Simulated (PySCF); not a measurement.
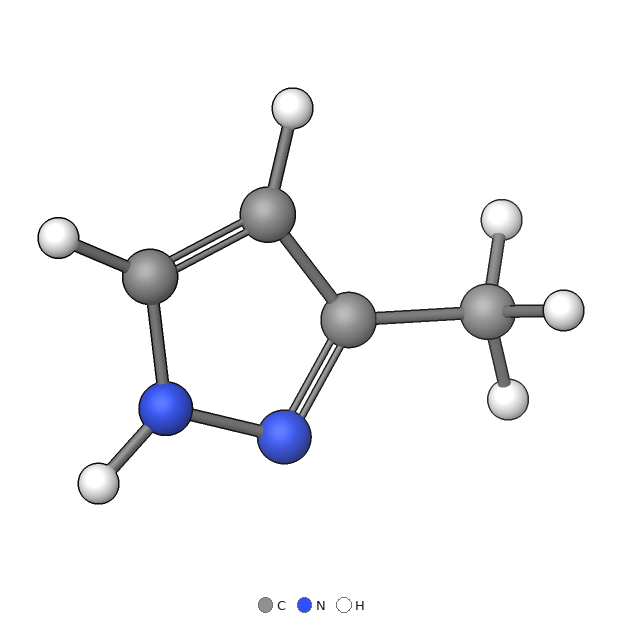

The computed structure is the end point of a PBE0-D3(BJ)/def2-SVP optimisation. No frequency run is at hand to confirm it as a minimum. Properties computed with B3LYP/def2-SVPD in water (IEF-PCM) (PySCF 2.14.0). Excitations: vertical, linear response.

What does the calculation give?

The species is C4H6N2 (`Cc1cc[nH]n1`).
- dipole moment: 2.77 D
- HOMO energy (Kohn–Sham orbital): −6.93 eV
- LUMO energy (Kohn–Sham orbital): 0.23 eV
- HOMO–LUMO gap: 7.16 eV
- mean static polarisability: 82.2 bohr³
- lowest vertical singlet excitation: 6.48 eV
- its oscillator strength: 0.075
- brightest of the 6 lowest singlets: 6.93 eV
- its oscillator strength: 0.09

Cost: the TDDFT B3LYP/def2-SVPD run behind this (12 atoms in its input) took 10 s of wall time on one thread of Intel Xeon 6975P-C, with a peak memory of 0.81 GiB. The host was shared with other jobs.
